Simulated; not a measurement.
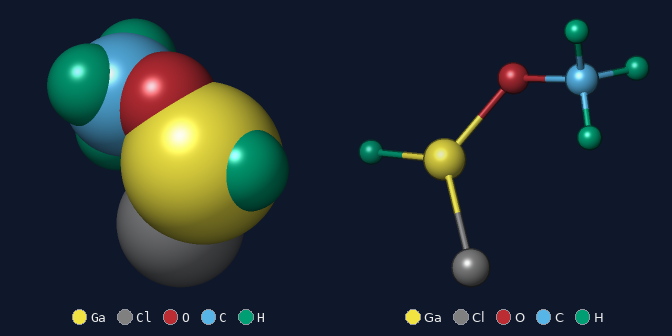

The same structure drawn twice, from different directions.

Identify the structure.

Formula CH₄ClGaO. This geometry has Cs symmetry. Coordination: 1 Ga trigonal planar; 1 O bent; 1 C tetrahedral.

The parts below concern this one geometry. Atoms keep their numbers from picture to picture. The computed structure is the end point of a PBE0-D4/def2-TZVP optimisation.

Shape

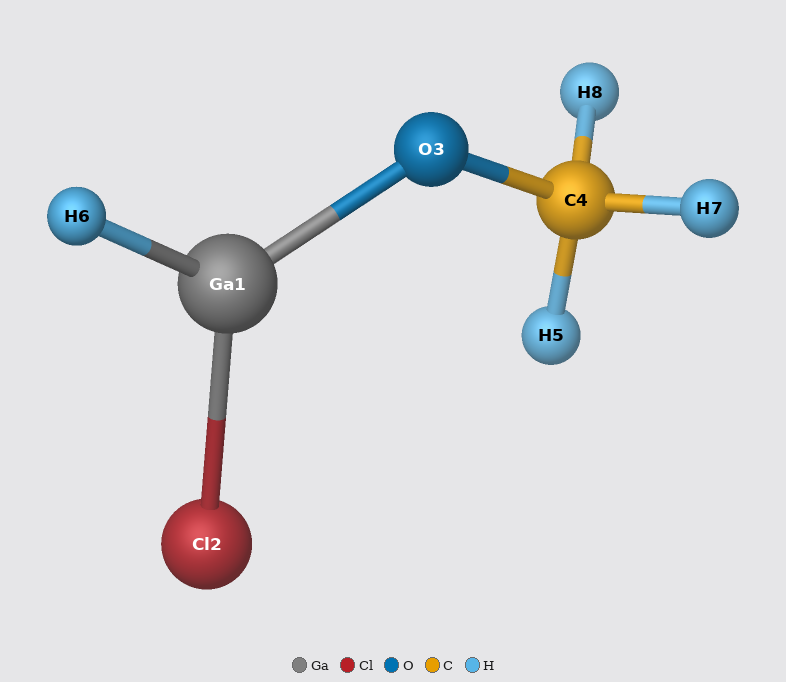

Numbered structure.

List the bonds and their lengths.

```csv
bond,length (Å)
Ga1–Cl2,2.144
Ga1–O3,1.765
Ga1–H6,1.541
O3–C4,1.408
C4–H5,1.096
C4–H7,1.095
C4–H8,1.095
```

Vibrations

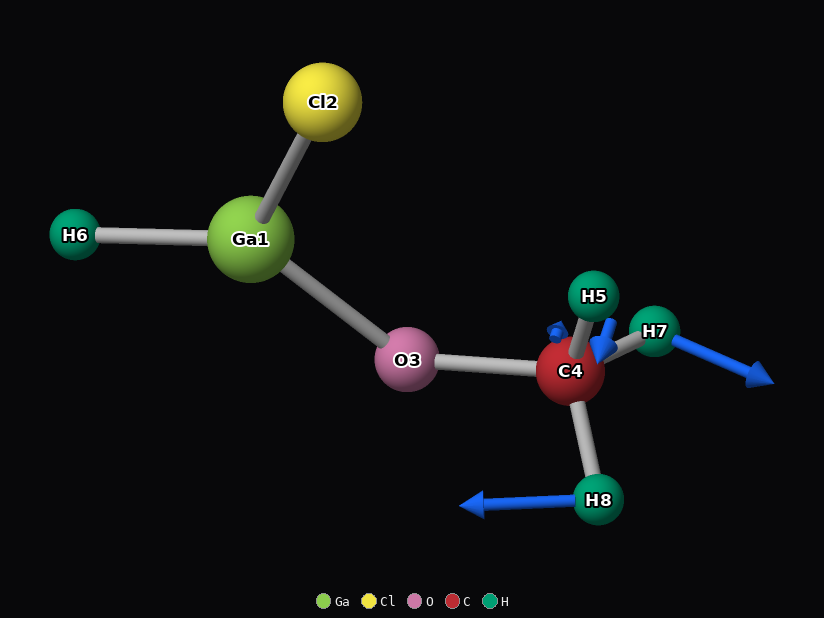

The arrows show one normal mode. Harmonic vibrations computed with RKS PBE0-D4/def2-TZVP at a stationary point of the same level.

What kind of motion is it?

Answer. Mostly H–C–O bending.

At what wavenumber does it lie?

Answer. 1180 cm⁻¹; it is mode 10 of 18 counted from the lowest.

Thermal motion

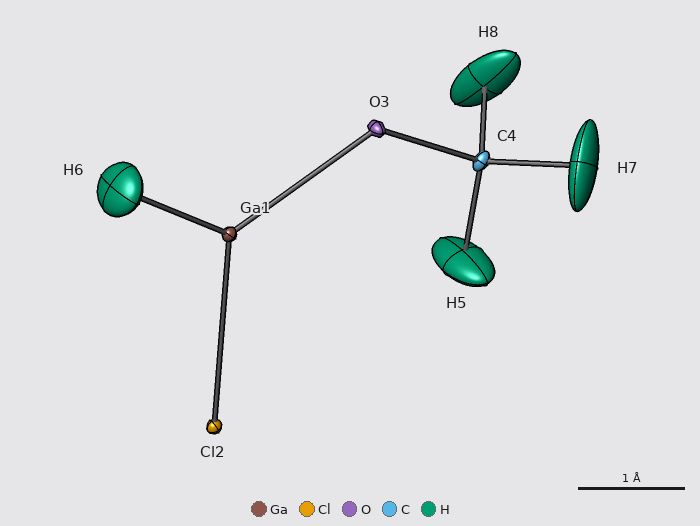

Displacement ellipsoids at the 50 % level, from the internal vibrations of the free molecule (harmonic, no overall translation or rotation; no half-axis is drawn under 0.075 Å). Vibrations computed with RKS PBE0-D4/def2-TZVP. Temperature: 0 K (zero-point motion alone).

List U_eq and the three principal root-mean-square amplitudes for each kind of atom.

```csv
atom,U_eq (Å²),rms amplitudes (Å)
Ga1,0.00029,"0.013, 0.014, 0.022"
Cl2,0.00083,"0.013, 0.026, 0.040"
O3,0.0026,"0.031, 0.047, 0.069"
C4,0.0026,"0.038, 0.039, 0.069"
H5,0.0356,"0.089, 0.146, 0.279"
H6,0.0243,"0.091, 0.168, 0.190"
"H7, H8",0.0360,"0.083, 0.138, 0.286"
```

Charges

The questions are on Mulliken charges. Properties computed with RKS PBE0-D4/def2-TZVP.

Give the Mulliken charges atom by atom.

| atom | value (e) |
| --- | --- |
| Ga1 | 0.52 |
| Cl2 | −0.29 |
| O3 | −0.37 |
| C4 | −0.20 |
| H5 | 0.12 |
| H6 | −0.03 |
| H7 | 0.12 |
| H8 | 0.12 |

Mulliken values depend strongly on the basis set and can even reverse the polarity of a bond.

Wall time of the runs with 8 atoms in the input: PBE0-D4/def2-TZVP, 93 s; PBE0-D4/def2-TZVP vibrational analysis, 1.7 min. They ran on 4 threads of Arm Neoverse V1. Launch command: `dft run in.yaml --threads 4 --pin off --events-out ev --progress --plain --max-ram 9574MiB`. Each time covers all that its run computed. The hosts were shared with other jobs. The program was a development build.
